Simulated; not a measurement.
CH4Cl2Si: several calculations on one system

**1. Relaxation**

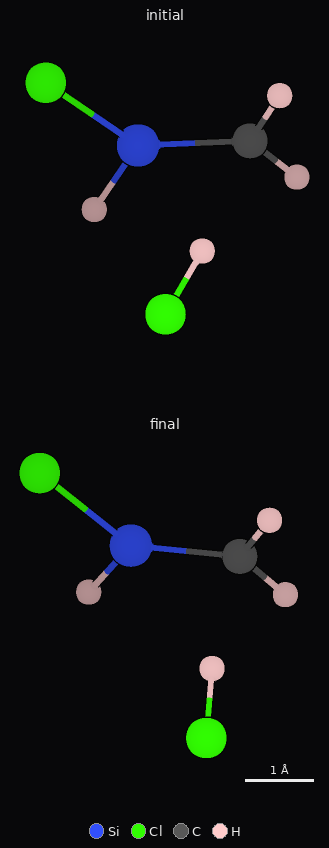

The structure of CH₄Cl₂Si (started from a transition state, displaced along its imaginary mode) before (top) and after (bottom) a relaxation, at one scale.

Style: ball-and-stick. Shown at a tilt.

These are results of an electronic-structure code, RKS PBE0-D4/def2-TZVP, not measurements. Settings: force threshold 0.005 eV/Å; at most 200 steps.

**What changed between the two?**

A Cl atom moves most after the best rigid fit: 0.73 Å. By element the largest moves are Cl 0.73 Å, H 0.52 Å, Si 0.21 Å, C 0.18 Å. Near-neighbour distances that change, for instance: Cl–Si 3.246 → 3.953 Å, Cl–H 1.230 → 1.310 Å, C–H 1.098 → 1.085 Å, C–H 1.071 → 1.083 Å. Over 16 accepted moves (17 points after the start) the energy falls by 20.3 kJ/mol. Largest force component: 2.2 eV/Å at the start, 0.0047 eV/Å at the end. The line search rejected the trial step at point 12 of the run, counted from 0. Cost: 38 s on 4 threads of Intel Xeon Platinum 8375C @ 2.90GHz (shared host).

**2. Relaxation**

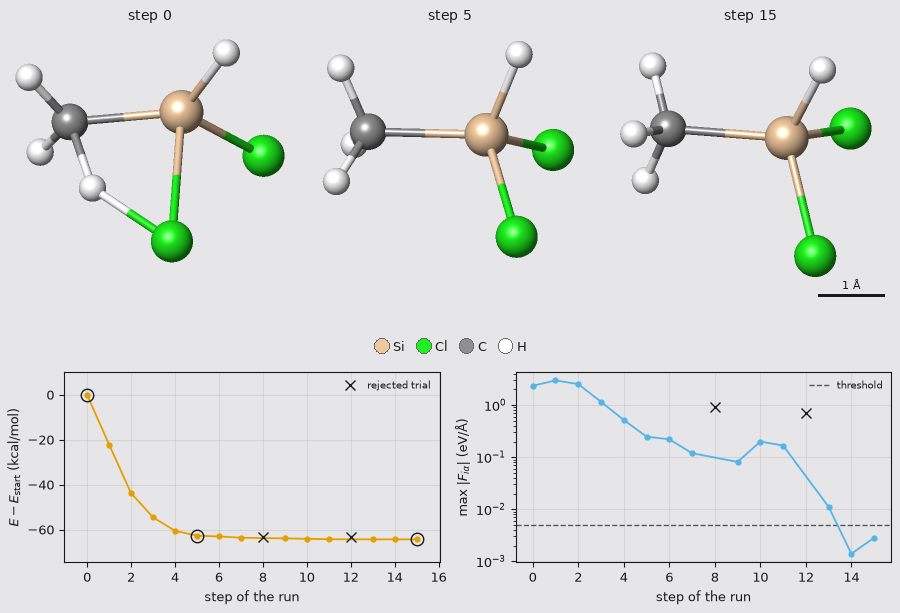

Frames of a relaxation of CH4Cl2Si (started from a transition state, displaced along its imaginary mode), marked on the history of the run. A ball-and-stick model, seen from a free direction.

Level of theory: RKS PBE0-D4/def2-TZVP.

Input file:
```yaml
crystal:
  periodic: [false, false, false]
  atoms:
    - {symbol: Si, position_ang: [-0.626138, 0.488830, 0.251983]}
    - {symbol: Cl, position_ang: [-1.051737, -1.793529, -0.638228]}
    - {symbol: C, position_ang: [1.019465, 0.184295, -0.165148]}
    - {symbol: H, position_ang: [0.393725, -0.945514, -0.515232]}
    - {symbol: H, position_ang: [-1.583863, 1.220710, -0.610072]}
    - {symbol: Cl, position_ang: [-1.325886, 0.306566, 2.131235]}
    - {symbol: H, position_ang: [1.427269, 0.647444, -1.056976]}
    - {symbol: H, position_ang: [1.747266, -0.108802, 0.602438]}
basis:
  gaussian: {orbitals: def2-TZVP}
hamiltonian: {xc: pbe0, dispersion: d4}
relax: {f_tol: 0.005, max_steps: 200}
```

Command:
```bash
dft run in.yaml --threads 4 --pin off --events-out ev --progress --plain --max-ram 9574MiB
```

Q: What happens along the run?

A: After 13 accepted moves (15 points after the start) the energy has fallen by 64.3 kcal/mol. Largest force component: 2.3 eV/Å at the start, 0.0029 eV/Å at the end. The line search rejected the trial steps at points 8, 12 of the run, counted from 0. H4 moves most after the best rigid fit: 1.26 Å. By element the largest moves are H 1.26 Å, Cl 0.79 Å, Si 0.50 Å, C 0.18 Å. Near-neighbour distances that change, for instance: Cl2–H4 1.680 → 3.364 Å, Si1–H4 1.920 → 2.448 Å, Si1–Cl2 2.487 → 2.049 Å, C3–H4 1.338 → 1.093 Å. Among the angles between lasting bonds that change: Si1–C3–H4 76.5° → 110.1°, Cl2–Si1–C3 85.1° → 109.8°, C3–Si1–Cl6 122.8° → 109.8°. Cost: 34 s on 4 threads of Intel Xeon Platinum 8375C @ 2.90GHz (shared host). From step 0 to 5: H4 moves most (0.87 Å), energy −62.7 kcal/mol. From step 5 to 15: H atoms move most (0.74 Å), energy −1.63 kcal/mol.

**3. Reaction**

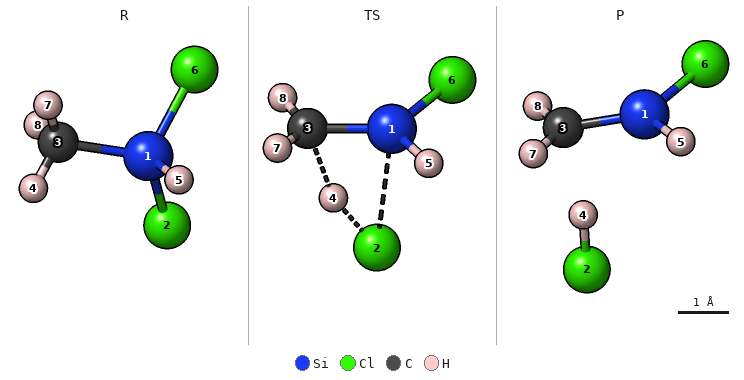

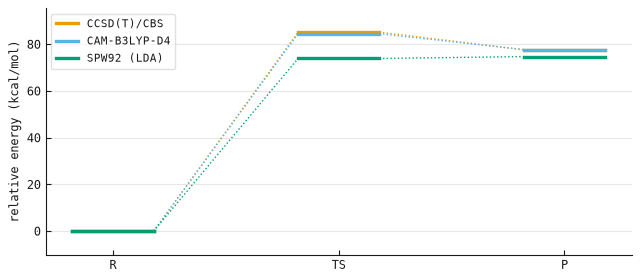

A reaction step of CH4Cl2Si, with its energy diagram. Style: ball-and-stick. Shown at a tilt. Dashed sticks mark bonds that form or break.

Stationary points at PBE0-D4/def2-TZVP, single-point energies with CCSD(T)/CBS, CAM-B3LYP-D4, SPW92 (LDA) (def2-TZVPP where no basis is named). The energies are electronic, without zero-point or thermal terms, and both ends are the minima reached downhill from the saddle, with any fragments still in contact. CCSD(T)/CBS stands for a frozen-core estimate: MP2 correlation extrapolated from def2-TZVPP and def2-QZVPP, CCSD(T) minus MP2 from the smaller set.

Describe the step and its energetics.

Answer. Counted by bonded pieces, R holds CH₄Cl₂Si and P holds CH₃ClSi + HCl. From R over the saddle to P, a bond forms: Cl2–H4 (3.36 → 1.44 → 1.31 Å). Bonds break: Si1–Cl2 (2.05 → 2.87 → 3.95 Å), C3–H4 (1.09 → 1.72 → 2.11 Å). The saddle has one imaginary mode, 502i cm⁻¹. With CCSD(T)/CBS the barrier is 85.2 kcal/mol from R and 7.5 kcal/mol from P, and P lies 77.6 kcal/mol above R. By Pauling bond orders of the changing bonds the saddle lies closer to P, the higher end, as Hammond's postulate suggests.

```
       level  barrier from R (kcal/mol)  barrier from P (kcal/mol)  P less R (kcal/mol)
 CCSD(T)/CBS                       85.2                        7.5                 77.6
CAM-B3LYP-D4                       84.5                        6.8                 77.7
 SPW92 (LDA)                       73.9                       −0.8                 74.7
```

Against CCSD(T)/CBS, CAM-B3LYP-D4 comes closest on the barrier from R (−0.7 kcal/mol) and SPW92 (LDA) misses most (−11.3 kcal/mol).

**4. Path**

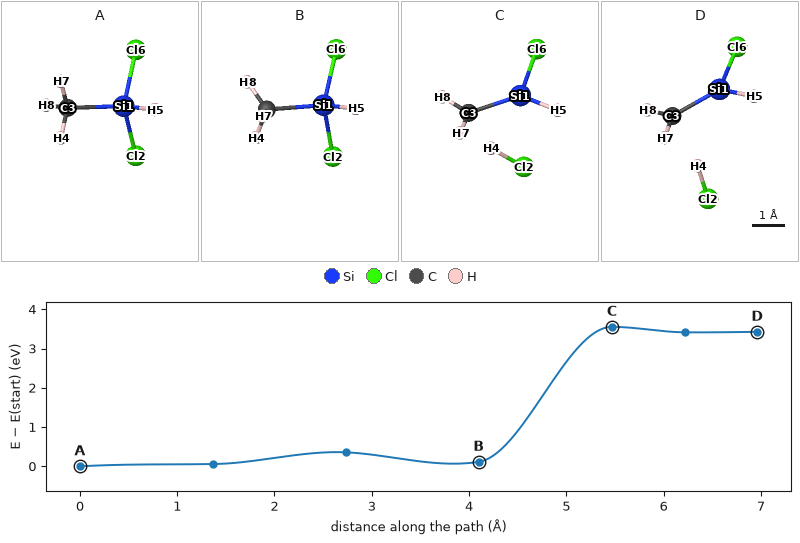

A nudged-elastic-band calculation for CH$_{4}$Cl$_{2}$Si. Images are numbered from 0 (start) to 6 (end). Frames A to D are images 0, 3, 4, 6. Style: ball-and-stick. Shown from a free direction.

The calculation used RKS PBE0-D4/def2-SVP. Settings: 5 movable images; climbing image.

What happens along the path, and what is the barrier?

Answer. The path has more than one stage, and so few images may leave a stage unresolved. Breaking: C3–H4 (1.09 → 1.73 at the top → 2.11 Å), Si1–Cl2 (2.05 → 2.84 at the top → 3.95 Å). Forming: Cl2–H4 (3.36 → 1.43 at the top → 1.31 Å). The highest point, image 4, lies 3.55 eV above the start and 0.13 eV above the end; the end is at +3.43 eV relative to the start. The profile has 2 maxima (images 2, 4) with a dip at image 3 (+0.12 eV), so the process runs in steps. The band converged in 30 iterations. The largest component of the band force went from 4.1 to 0.044 eV/Å. The climbing image converged on the top of the path. The largest force component is 0.30 eV/Å at the start and 0.35 eV/Å at the end; unless such forces sit on atoms held in place, that end is no minimum, and the barrier measured from it can be far off.

Cost: 3.3 min on 4 threads of Intel Xeon Platinum 8375C @ 2.90GHz, on a shared host.
